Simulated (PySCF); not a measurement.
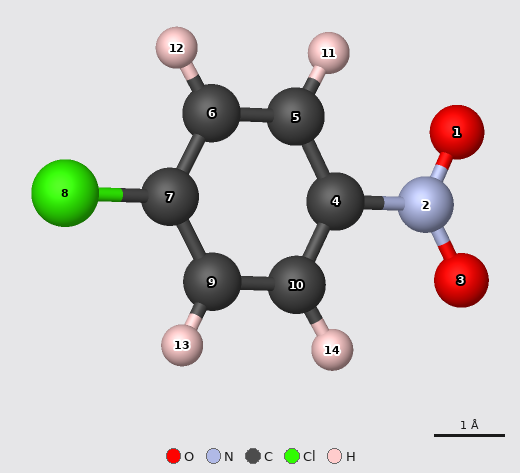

This is the input geometry for a relaxation of C6H4ClNO2. The picture is a ball-and-stick view, seen at a tilt.

The start comes from GFN2-xTB. Its atoms were then displaced at random by about 0.01 Å.

These are results of PBE0-D3(BJ)/def2-SVP geometry optimisation, gas phase (PySCF), not measurements.

```xyz
14

O    -2.9109    0.9463    0.3128
N    -2.3539   -0.0727    0.0891
O    -2.9059   -1.1430   -0.0895
C    -0.8747   -0.0240    0.0297
C    -0.2539    1.1771    0.2173
C     1.1230    1.2287    0.1711
C     1.8455    0.0513   -0.0742
Cl    3.5677    0.1090   -0.1475
C     1.1768   -1.1518   -0.2483
C    -0.2022   -1.1992   -0.2045
H    -0.8393    2.0712    0.4283
H     1.6599    2.1535    0.3283
H     1.7172   -2.0444   -0.4662
H    -0.7563   -2.1170   -0.3542
```

> What does the optimiser find from here?

The energy falls by 0.098 eV in 8 geometry steps. The largest move after the best rigid fit is that of H13, 0.052 Å. Largest moves by element: H 0.052 Å, O 0.044 Å, C 0.028 Å, N 0.014 Å, Cl 0.006 Å. Near-neighbour distances that change, for instance: O1–N2 1.183 → 1.210 Å, C4–C5 1.365 → 1.391 Å, C9–H13 1.066 → 1.091 Å, C4–C10 1.374 → 1.391 Å.

Step by step:

```json
{"step": "0", "E − E(0), eV": "0.0000"}
{"step": "1", "E − E(0), eV": "-0.0939"}
{"step": "2", "E − E(0), eV": "-0.0960"}
{"step": "3", "E − E(0), eV": "-0.0960"}
{"step": "4", "E − E(0), eV": "-0.0973"}
{"step": "5", "E − E(0), eV": "-0.0977"}
{"step": "6", "E − E(0), eV": "-0.0979"}
{"step": "7", "E − E(0), eV": "-0.0979"}
{"step": "8", "E − E(0), eV": "-0.0980"}
```

The structure at the end:

```xyz
14

O    -2.9462    0.9714    0.3059
N    -2.3674   -0.0701    0.0933
O    -2.9002   -1.1436   -0.0773
C    -0.9014   -0.0275    0.0361
C    -0.2541    1.1880    0.2325
C     1.1335    1.2286    0.1769
C     1.8446    0.0527   -0.0743
Cl    3.5671    0.1039   -0.1450
C     1.1856   -1.1634   -0.2697
C    -0.2019   -1.2038   -0.2135
H    -0.8472    2.0821    0.4255
H     1.6719    2.1653    0.3265
H     1.7640   -2.0674   -0.4643
H    -0.7555   -2.1313   -0.3603
```

After the run, drawn alike:

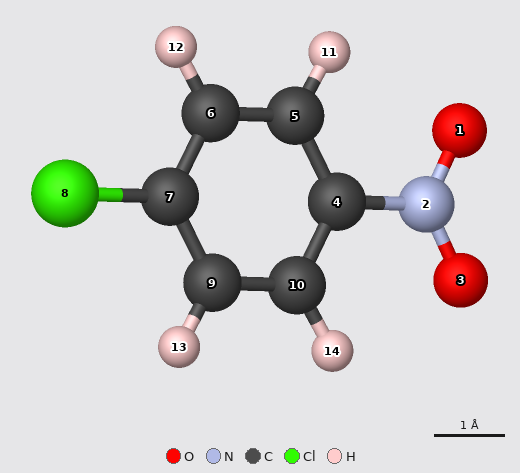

The PBE0-D3(BJ)/def2-SVP geometry optimisation behind this (14 atoms in its input) took 1.9 min of wall time on one thread of Arm Neoverse V1, with a peak memory of 0.66 GiB. The host was shared, so the time is rough.
